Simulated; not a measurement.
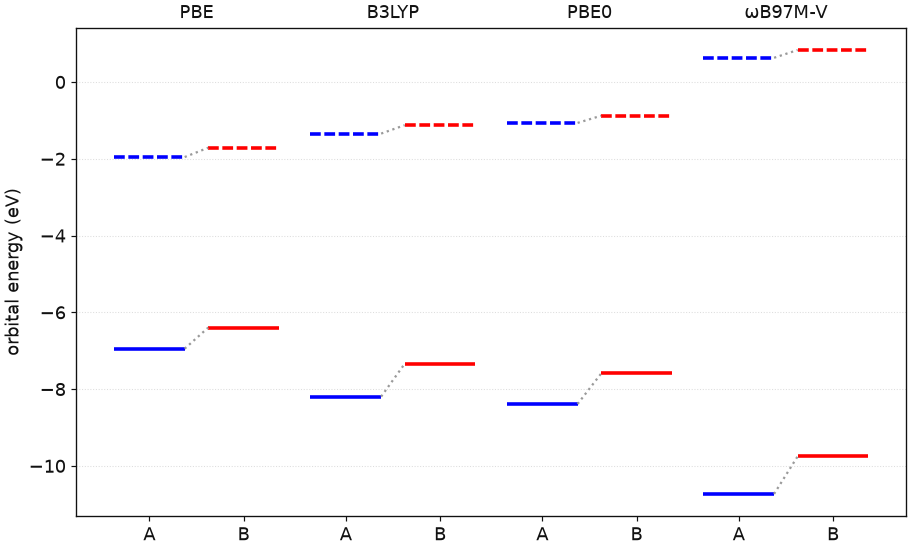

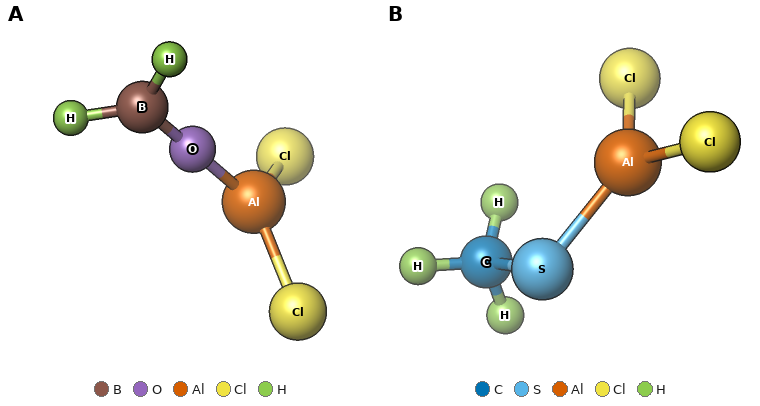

One change: A, AlBH₂OCl₂ (SMILES B[O][Al]([Cl])[Cl]), becomes B, CH₃AlCl₂S (SMILES C[S][Al]([Cl])[Cl]). BH₂O (bound through O) on Al is replaced by CH₃S (bound through S). HOMO (solid) and LUMO (dashed) computed in def2-TZVPP at PBE0-D4/def2-TZVP geometries, both minima by their frequencies, gas phase. Empty levels above zero depend strongly on the basis.

### What does the change do to HOMO and LUMO?

PBE: the HOMO rises by 0.55 eV, the LUMO rises by 0.24 eV, and the separation goes from 4.99 to 4.68 eV. B3LYP: the HOMO rises by 0.86 eV, the LUMO rises by 0.22 eV, and the separation goes from 6.85 to 6.21 eV. PBE0: the HOMO rises by 0.79 eV, the LUMO rises by 0.19 eV, and the separation goes from 7.32 to 6.72 eV. ωB97M-V: the HOMO rises by 0.98 eV, the LUMO rises by 0.20 eV, and the separation goes from 11.36 to 10.59 eV.

### Do the functionals agree on the effect?

They agree on the direction for both levels; the HOMO shift lies between 0.55 and 0.98 eV and the LUMO shift between 0.19 and 0.24 eV, while the separations themselves differ by up to 6.4 eV between functionals.

Caveats: one conformer of each flexible molecule.
